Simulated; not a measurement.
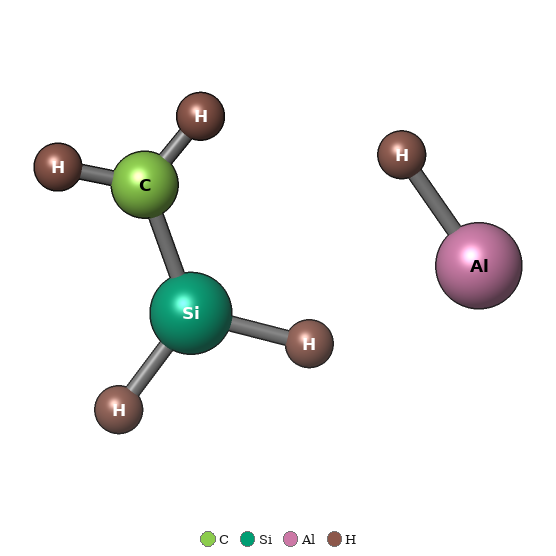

The geometry was computed by an optimisation with PBE0-D4/def2-TZVP. No frequency run is at hand to confirm it as a minimum. Level of theory: RKS PBE0-D4/def2-TZVP.

What is the dispersion correction?

Answer. −15.5 kJ/mol.

Give the dipole moment at this level.

Answer. 0.85 D.

The PBE0-D4/def2-TZVP run behind this (8 atoms in its input) needed 13 s (wall time) on 2 threads of Arm Neoverse V2. The host was shared, so the time is rough. The program was a development build.
